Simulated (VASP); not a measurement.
# NO on Al(100): which site?, part 5 of 8

Aim: adsorption energies of NO on the high-symmetry sites of Al(100), at a coverage of 1/4.

VASP 6.6.1, plane waves and PAW; the level of theory is named at each step.

So far. Step 6 (The free molecule): The run ended after 3 ionic steps, 0.006 eV below its first step, once the forces on the free atoms met EDIFFG = -0.03. Step 6 (The free molecule): Energy at zero smearing: -12.31764 eV.

## Step 7: Relaxing the adsorbate, site ontop

This step: PBE, spin-polarised, with small moments to start from; plane waves and PAW (Al, N, O) (VASP 6.6.1).

System of this step: Al16NO (Al(100)). The cell holds 18 atoms: 16 Al, 1 N and 1 O. Cell: a = 5.713 Å, b = 5.713 Å, c = 21.060 Å, α = 90.0°, β = 90.0°, γ = 90.0°. It derives from Al. NO over the ontop site of Al(100). Vacuum lies along c.

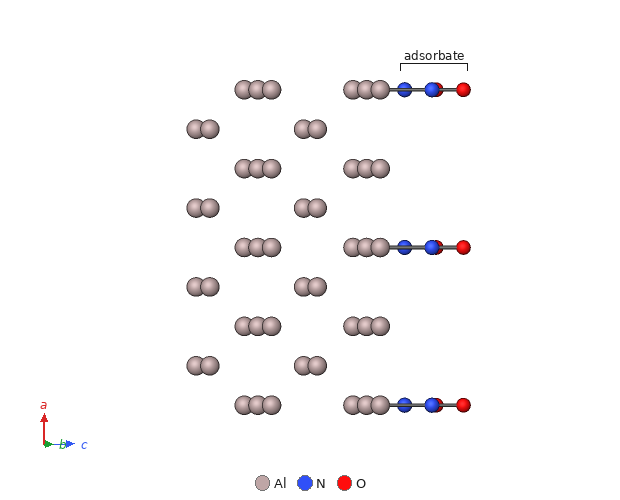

The cell of this step (aluminium light grey, nitrogen blue, oxygen red). 2×1×1 cells are drawn. Some periodic images of atoms are drawn too.

The adsorbate starts over a high-symmetry site, and it relaxes with the upper layers within that symmetry.

INCAR reads:

```
SYSTEM = Al16NO
PREC = Normal
ENCUT = 440
EDIFF = 1E-05
NELM = 120
ISMEAR = 1
SIGMA = 0.15
LREAL = Auto
ALGO = Fast
GGA = PE
NBANDS = 57
ISPIN = 2
MAGMOM = 0 0 0 0 0 0 0 0 0 0 0 0 0 0 0 0 0.6 0.6
LORBIT = 11
LWAVE = .FALSE.
LCHARG = .FALSE.
KPAR = 2
NCORE = 2
LASPH = .TRUE.
IBRION = 2
NSW = 50
ISIF = 2
EDIFFG = -0.03
POTIM = 0.4
MAXMIX = 40
IDIPOL = 3
LDIPOL = .TRUE.
DIPOL = 0.5 0.5 0.527
```

POSCAR reads:

```
Al16NO
1.0
    5.7133105993      0.0000000000      0.0000000000
    0.0000000000      5.7133105993      0.0000000000
    0.0000000000      0.0000000000     21.0598810017
Al N O
16 1 1
Selective dynamics
Direct
    0.2500000000      0.2500000000      0.3561273700  F F F
    0.7500000000      0.2500000000      0.3561273700  F F F
    0.2500000000      0.7500000000      0.3561273700  F F F
    0.7500000000      0.7500000000      0.3561273700  F F F
    0.0000000000      0.0000000000      0.4520424600  F F F
    0.5000000000      0.0000000000      0.4520424600  F F F
    0.0000000000      0.5000000000      0.4520424600  F F F
    0.5000000000      0.5000000000      0.4520424600  F F F
    0.2500000000      0.2500000000      0.5437060800  T T T
    0.7500000000      0.2500000000      0.5437060800  T T T
    0.2500000000      0.7500000000      0.5437060800  T T T
    0.7500000000      0.7500000000      0.5437060800  T T T
    0.0000000000      0.0000000000      0.6418615400  T T T
    0.5000000000      0.0000000000      0.6418615400  T T T
    0.0000000000      0.5000000000      0.6418615400  T T T
    0.5000000000      0.5000000000      0.6418615400  T T T
    0.0000000000      0.0000000000      0.7320804700  T T T
    0.0000000000      0.0000000000      0.7871615000  T T T
```

KPOINTS reads:

```
Automatic mesh
0
Gamma
4 4 1
0 0 0
```

PAW data sets: Al, N and O (PBE family, release 64).

Launch:

```console
> mpirun -np 4 vasp_std
```

The program printed:

```text
[banner, memory and clock lines left out]
running    4 mpi-ranks, on    1 nodes
 distrk:  each k-point on    2 cores,    2 groups
 distr:  one band on    2 cores,    1 groups

 POSCAR found type information on POSCAR AlN O
 POSCAR found :  3 types and      18 ions
 LDA part: xc-table for (Slater+PW92), standard interpolation
 POSCAR, INCAR and KPOINTS ok, starting setup
 FFT: planning ... GRIDC
 FFT: planning ... GRID_SOFT
 FFT: planning ... GRID
 WAVECAR not read
 entering main loop
       N       E                     dE             d eps       ncg     rms          rms(c)
DAV:   1     0.200441894014E+03    0.20044E+03   -0.16867E+04  1368   0.663E+02
DAV:   2    -0.438692443519E+02   -0.24431E+03   -0.23030E+03  1856   0.139E+02
DAV:   3    -0.706807055124E+02   -0.26811E+02   -0.25618E+02  1887   0.421E+01
DAV:   4    -0.717575511956E+02   -0.10768E+01   -0.10381E+01  1720   0.977E+00
DAV:   5    -0.718224005717E+02   -0.64849E-01   -0.64818E-01  2184   0.236E+00    0.862E+00
RMM:   6    -0.693295492519E+02    0.24929E+01   -0.19337E+00  1416   0.290E+00    0.450E+00
RMM:   7    -0.691649235600E+02    0.16463E+00   -0.58581E-01  1430   0.191E+00    0.260E+00
RMM:   8    -0.701580286527E+02   -0.99311E+00   -0.28867E-01  1442   0.127E+00    0.667E+00
RMM:   9    -0.690323556357E+02    0.11257E+01   -0.13065E-01  1405   0.903E-01    0.131E+00
RMM:  10    -0.689470692942E+02    0.85286E-01   -0.46698E-02  1426   0.574E-01    0.503E-01
RMM:  11    -0.689881219969E+02   -0.41053E-01   -0.13256E-02  1510   0.343E-01    0.384E-01
RMM:  12    -0.690282561958E+02   -0.40134E-01   -0.88648E-03  1405   0.239E-01    0.210E-01
RMM:  13    -0.690366633421E+02   -0.84071E-02   -0.23411E-03  1465   0.131E-01    0.146E-01
RMM:  14    -0.690393532606E+02   -0.26899E-02   -0.17226E-03  1416   0.941E-02    0.124E-01
RMM:  15    -0.690398766726E+02   -0.52341E-03   -0.78702E-04  1415   0.621E-02    0.103E-01
RMM:  16    -0.690406682344E+02   -0.79156E-03   -0.30409E-04  1353   0.427E-02    0.666E-02
RMM:  17    -0.690427339504E+02   -0.20657E-02   -0.18438E-04  1306   0.354E-02    0.380E-02
RMM:  18    -0.690439915238E+02   -0.12576E-02   -0.19303E-04  1271   0.324E-02    0.205E-02
RMM:  19    -0.690452897395E+02   -0.12982E-02   -0.14895E-04  1250   0.257E-02    0.125E-02
RMM:  20    -0.690459250054E+02   -0.63527E-03   -0.60027E-05  1144   0.167E-02    0.149E-02
RMM:  21    -0.690463346834E+02   -0.40968E-03   -0.47399E-05  1127   0.135E-02    0.122E-02
RMM:  22    -0.690464946282E+02   -0.15994E-03   -0.28541E-05  1086   0.103E-02    0.790E-03
RMM:  23    -0.690465441061E+02   -0.49478E-04   -0.98486E-06   988   0.639E-03    0.444E-03
RMM:  24    -0.690465695921E+02   -0.25486E-04   -0.71422E-06   930   0.488E-03    0.126E-03
RMM:  25    -0.690465750799E+02   -0.54878E-05   -0.19344E-06   789   0.331E-03
   1 F= -.69046575E+02 E0= -.69045156E+02  d E =-.690466E+02  mag=     0.8713
 curvature:   0.00 expect dE= 0.000E+00 dE for cont linesearch  0.000E+00
 trial: gam= 0.00000 g(F)=  0.132E+01 g(S)=  0.000E+00 ort = 0.000E+00 (trialstep = 0.100E+01)
 search vector abs. value=  0.132E+01
 bond charge predicted
       N       E                     dE             d eps       ncg     rms          rms(c)
DAV:   1    -0.682772610339E+02    0.76931E+00   -0.26477E+02  1618   0.442E+01    0.653E+00
RMM:   2    -0.682756066501E+02    0.16544E-02   -0.42833E+00  1412   0.603E+00    0.108E+01
RMM:   3    -0.678010282829E+02    0.47458E+00   -0.21983E+00  1407   0.427E+00    0.387E+00
RMM:   4    -0.676565484421E+02    0.14448E+00   -0.33153E-01  1423   0.182E+00    0.184E+00
RMM:   5    -0.675574855176E+02    0.99063E-01   -0.19852E-01  1426   0.120E+00    0.135E+00
RMM:   6    -0.675301082564E+02    0.27377E-01   -0.94563E-02  1420   0.840E-01    0.863E-01
RMM:   7    -0.675802855647E+02   -0.50177E-01   -0.30033E-02  1417   0.441E-01    0.416E-01
RMM:   8    -0.675856789414E+02   -0.53934E-02   -0.15703E-02  1411   0.307E-01    0.144E-01
RMM:   9    -0.675925192548E+02   -0.68403E-02   -0.27527E-03  1423   0.160E-01    0.924E-02
RMM:  10    -0.675983263182E+02   -0.58071E-02   -0.95389E-04  1428   0.930E-02    0.644E-02
RMM:  11    -0.676027568771E+02   -0.44306E-02   -0.46183E-04  1328   0.635E-02    0.483E-02
RMM:  12    -0.676067795522E+02   -0.40227E-02   -0.31465E-04  1295   0.483E-02    0.367E-02
RMM:  13    -0.676092340170E+02   -0.24545E-02   -0.11982E-04  1255   0.297E-02    0.213E-02
RMM:  14    -0.676122820971E+02   -0.30481E-02   -0.18668E-04  1261   0.304E-02    0.145E-02
RMM:  15    -0.676129268344E+02   -0.64474E-03   -0.36493E-05  1112   0.153E-02    0.789E-03
RMM:  16    -0.676134462871E+02   -0.51945E-03   -0.25656E-05  1061   0.113E-02    0.401E-03
RMM:  17    -0.676135533498E+02   -0.10706E-03   -0.10453E-05   964   0.733E-03    0.383E-03
RMM:  18    -0.676135762646E+02   -0.22915E-04   -0.42920E-06   876   0.491E-03    0.236E-03
RMM:  19    -0.676135805851E+02   -0.43205E-05   -0.14648E-06   814   0.362E-03
   2 F= -.67613581E+02 E0= -.67617169E+02  d E =0.143299E+01  mag=     1.0598
[... from here on, the cycles between the ionic steps are left out ...]
   3 F= -.69137558E+02 E0= -.69137138E+02  d E =-.909830E-01  mag=     0.9534
   4 F= -.69139737E+02 E0= -.69139181E+02  d E =-.931622E-01  mag=     0.9448
   5 F= -.69139800E+02 E0= -.69139215E+02  d E =-.932252E-01  mag=     0.9431
   6 F= -.69154475E+02 E0= -.69154352E+02  d E =-.146746E-01  mag=     0.9195
   7 F= -.69158425E+02 E0= -.69158682E+02  d E =-.186243E-01  mag=     0.9018
   8 F= -.69158428E+02 E0= -.69158706E+02  d E =-.186279E-01  mag=     0.9009
   9 F= -.69157595E+02 E0= -.69157803E+02  d E =0.833324E-03  mag=     0.8864
  10 F= -.69158868E+02 E0= -.69159125E+02  d E =-.440194E-03  mag=     0.8947
  11 F= -.69159715E+02 E0= -.69160019E+02  d E =-.846951E-03  mag=     0.8943
  12 F= -.69161696E+02 E0= -.69162152E+02  d E =-.282772E-02  mag=     0.8911
  13 F= -.69163284E+02 E0= -.69164052E+02  d E =-.441584E-02  mag=     0.8841
  14 F= -.69163243E+02 E0= -.69163956E+02  d E =-.437457E-02  mag=     0.8851
  15 F= -.69163285E+02 E0= -.69164022E+02  d E =-.441701E-02  mag=     0.8845
  16 F= -.69164045E+02 E0= -.69164856E+02  d E =-.759175E-03  mag=     0.8785
  17 F= -.69165308E+02 E0= -.69166321E+02  d E =-.202314E-02  mag=     0.8552
  18 F= -.69165560E+02 E0= -.69166609E+02  d E =-.251777E-03  mag=     0.8545
  19 F= -.69166010E+02 E0= -.69167160E+02  d E =-.701581E-03  mag=     0.8535
  20 F= -.69166031E+02 E0= -.69167203E+02  d E =-.723008E-03  mag=     0.8530
  21 F= -.69166076E+02 E0= -.69167256E+02  d E =-.448067E-04  mag=     0.8522
  22 F= -.69166229E+02 E0= -.69167423E+02  d E =-.197472E-03  mag=     0.8488
  23 F= -.69166467E+02 E0= -.69167690E+02  d E =-.435322E-03  mag=     0.8442
  24 F= -.69166596E+02 E0= -.69167884E+02  d E =-.564108E-03  mag=     0.8356
  25 F= -.69166595E+02 E0= -.69167867E+02  d E =-.563338E-03  mag=     0.8377
  26 F= -.69166581E+02 E0= -.69167854E+02  d E =-.549094E-03  mag=     0.8376
  27 F= -.69166672E+02 E0= -.69167976E+02  d E =-.911528E-04  mag=     0.8386
  28 F= -.69166643E+02 E0= -.69167944E+02  d E =-.619565E-04  mag=     0.8387
  29 F= -.69166706E+02 E0= -.69168019E+02  d E =-.639398E-04  mag=     0.8380
  30 F= -.69166831E+02 E0= -.69168174E+02  d E =-.188444E-03  mag=     0.8362
  31 F= -.69166869E+02 E0= -.69168278E+02  d E =-.226858E-03  mag=     0.8316
  32 F= -.69166897E+02 E0= -.69168295E+02  d E =-.271765E-04  mag=     0.8305
  33 F= -.69166916E+02 E0= -.69168311E+02  d E =-.464333E-04  mag=     0.8302
  34 F= -.69166845E+02 E0= -.69168247E+02  d E =0.706083E-04  mag=     0.8305
  35 F= -.69167063E+02 E0= -.69168473E+02  d E =-.147039E-03  mag=     0.8300
  36 F= -.69167182E+02 E0= -.69168601E+02  d E =-.266624E-03  mag=     0.8311
  37 F= -.69167372E+02 E0= -.69168803E+02  d E =-.456047E-03  mag=     0.8333
  38 F= -.69167348E+02 E0= -.69168797E+02  d E =-.432112E-03  mag=     0.8392
  39 F= -.69167419E+02 E0= -.69168861E+02  d E =-.503610E-03  mag=     0.8363
  40 F= -.69167498E+02 E0= -.69168992E+02  d E =-.788961E-04  mag=     0.8399
  41 F= -.69167510E+02 E0= -.69168990E+02  d E =-.909328E-04  mag=     0.8386
  42 F= -.69167625E+02 E0= -.69169140E+02  d E =-.114516E-03  mag=     0.8375
 trial-energy change:   -0.000115  1 .order   -0.000147   -0.000202   -0.000092
 step:   0.7594(harm=  0.7594)  dis= 0.00116  next Energy=   -69.167695 (dE=-0.185E-03)
 bond charge predicted
       N       E                     dE             d eps       ncg     rms          rms(c)
DAV:   1    -0.691676423399E+02   -0.19579E-04   -0.17230E-02  1495   0.409E-01    0.484E-02
RMM:   2    -0.691676688377E+02   -0.26498E-04   -0.27970E-04  1217   0.539E-02    0.130E-02
RMM:   3    -0.691676799747E+02   -0.11137E-04   -0.51397E-05  1036   0.224E-02    0.802E-03
RMM:   4    -0.691676859133E+02   -0.59386E-05   -0.85645E-06   824   0.940E-03
  43 F= -.69167686E+02 E0= -.69169232E+02  d E =-.175539E-03  mag=     0.8366
 curvature:  -0.94 expect dE=-0.336E-04 dE for cont linesearch -0.254E-05
 trial: gam=-0.01937 g(F)=  0.359E-04 g(S)=  0.000E+00 ort = 0.571E-04 (trialstep = 0.483E+00)
 search vector abs. value=  0.341E-04
 reached required accuracy - stopping structural energy minimisation
```

Run time: 25 min. Hardware: 4 MPI ranks of Intel Xeon Platinum 8259CL at 2.50GHz (Skylake/Cascade Lake), shared host; peak memory 1.4 GiB.

Parts of OUTCAR (step 7):

```text
   k-points           NKPTS =      6   k-points in BZ     NKDIM =      6   number of bands    NBANDS=     57

   NELECT =      59.0000    total number of electrons

 dipolmoment           0.000000      0.000000      0.158575 electrons x Angstroem

 E-fermi :   0.5082

 spin component 1
 k-point     1 :       0.0000    0.0000    0.0000
  band No.  band energies     occupation
    ...
     26      -0.7729      1.00000
     27      -0.6987      1.00000
     28      -0.6283      1.00000
     29      -0.1247      1.00000
     30      -0.1247      1.00000
     31       0.5484      0.28183
     32       0.7581     -0.02006
     33       0.8191     -0.00629
     34       0.8311     -0.00473
     35       0.8311     -0.00473
    ...

 k-point     2 :       0.2500    0.0000    0.0000
  band No.  band energies     occupation
    ...
     26      -0.7662      1.00000
     27      -0.3018      1.00000
     28      -0.2975      1.00000
     29       0.1756      1.00372
     30       0.2688      1.02323
     31       0.5568      0.24119
     32       1.0525     -0.00000
     33       1.1513     -0.00000
     34       1.1842     -0.00000
     35       1.2435     -0.00000
    ...

  Total       -5.1475984     -5.1475984      0.2383361      0.0000000      0.0000000      0.0000000
  in kB      -11.9973038    -11.9973038      0.5554804      0.0000000      0.0000000      0.0000000
  external PRESSURE =      -7.8130424 kB  Pullay stress =       0.0000000 kB

 POSITION                                       TOTAL-FORCE (eV/Angst)
 -----------------------------------------------------------------------------------
      1.42833      1.42833      7.50000        -0.034985     -0.034985     -0.087586
      4.28498      1.42833      7.50000         0.034985     -0.034985     -0.087586
      1.42833      4.28498      7.50000        -0.034985      0.034985     -0.087586
      4.28498      4.28498      7.50000         0.034985      0.034985     -0.087586
      0.00000      0.00000      9.51996         0.000000      0.000000      0.140846
      2.85666      0.00000      9.51996         0.000000      0.000000      0.073067
      0.00000      2.85666      9.51996        -0.000000      0.000000      0.073067
      2.85666      2.85666      9.51996        -0.000000      0.000000      0.140977
      1.43852      1.43852     11.48178        -0.001554     -0.001554     -0.010817
      4.27479      1.43852     11.48178         0.001554     -0.001554     -0.010817
      1.43852      4.27479     11.48178        -0.001554      0.001554     -0.010817
      4.27479      4.27479     11.48178         0.001554      0.001554     -0.010817
      0.00000      0.00000     13.51118         0.000000      0.000000     -0.013282
      2.85666      0.00000     13.55236         0.000000      0.000000     -0.007194
      0.00000      2.85666     13.55236        -0.000000      0.000000     -0.007194
      2.85666      2.85666     13.58092         0.000000      0.000000     -0.001702
      0.00000      0.00000     15.32587        -0.000000      0.000000      0.006100
      0.00000      0.00000     16.53005        -0.000000      0.000000     -0.011074
 -----------------------------------------------------------------------------------
    total drift:                               -0.000000     -0.000000      0.078348

  FREE ENERGIE OF THE ION-ELECTRON SYSTEM (eV)
  ---------------------------------------------------
  free  energy   TOTEN  =       -69.1676859133 eV

  energy  without entropy=      -69.1723246639  energy(sigma->0) =      -69.16923216

 vacuum level on the upper side and lower side of the slab         5.392         4.537

 magnetization (x)
# of ion       s       p       d       tot
------------------------------------------
    1        0.001  -0.001   0.000  -0.001
    2        0.001  -0.001   0.000  -0.001
    3        0.001  -0.001   0.000  -0.001
    4        0.001  -0.001   0.000  -0.001
    5        0.000   0.007   0.000   0.007
    6       -0.001  -0.000   0.000  -0.002
    7       -0.001  -0.000   0.000  -0.002
    8       -0.001  -0.004   0.000  -0.005
    9       -0.001   0.002   0.000   0.001
   10       -0.001   0.002   0.000   0.001
   11       -0.001   0.002   0.000   0.001
   12       -0.001   0.002   0.000   0.001
   13       -0.001  -0.003   0.000  -0.004
   14        0.002  -0.007   0.000  -0.005
   15        0.002  -0.007   0.000  -0.005
   16       -0.002   0.002   0.000  -0.000
   17        0.008   0.297   0.000   0.305
   18        0.004   0.319   0.000   0.323
--------------------------------------------------
tot          0.008   0.605   0.000   0.613

[... 8 parts as in an earlier step ...]

[... 14 further parts left out ...]
```

CONTCAR:

```
Al16NO
   1.00000000000000
     5.7133105992999997    0.0000000000000000    0.0000000000000000
     0.0000000000000000    5.7133105992999997    0.0000000000000000
     0.0000000000000000    0.0000000000000000   21.0598810016999991
  Al              N               O
    16     1     1
Selective dynamics
Direct
     0.2500000000000000    0.2500000000000000    0.3561273700000029   F   F   F
     0.7500000000000000    0.2500000000000000    0.3561273700000029   F   F   F
     0.2500000000000000    0.7500000000000000    0.3561273700000029   F   F   F
     0.7500000000000000    0.7500000000000000    0.3561273700000029   F   F   F
     0.0000000000000000    0.0000000000000000    0.4520424600000013   F   F   F
     0.5000000000000000    0.0000000000000000    0.4520424600000013   F   F   F
     0.0000000000000000    0.5000000000000000    0.4520424600000013   F   F   F
     0.5000000000000000    0.5000000000000000    0.4520424600000013   F   F   F
     0.2517835251758953    0.2517835251758953    0.5451968554895592   T   T   T
     0.7482164748241045    0.2517835251758953    0.5451968554895592   T   T   T
     0.2517835251758953    0.7482164748241045    0.5451968554895592   T   T   T
     0.7482164748241045    0.7482164748241045    0.5451968554895592   T   T   T
     0.0000000000000000    0.0000000000000000    0.6415603068242670   T   T   T
     0.5000000000000000    0.0000000000000000    0.6435156952551281   T   T   T
     0.0000000000000000    0.5000000000000000    0.6435156952551281   T   T   T
     0.5000000000000000    0.5000000000000000    0.6448715566945853   T   T   T
     0.0000000000000000    0.0000000000000000    0.7277283800771439   T   T   T
     0.0000000000000000    0.0000000000000000    0.7849071046672342   T   T   T
```

[end of part 5 of 8]

[Lines on the potential files, build, host, timing and source positions are cut from VASP's logs without a mark.]

[Logs are printed without paths, hosts, clocks, repeated set-up lines and the standing remarks that a program may print on its own settings, such as how far it seeks lower states.]

[Hosts, paths, dates, database ids (printed as entryN), source tags and the programs' standing remarks are cut or masked in the printed files.]

[Runs that stopped without an error message from VASP are left out.]

[In band tables of VASP the shares of atoms and orbitals are scaled to a sum of 1 inside the atoms' spheres.]
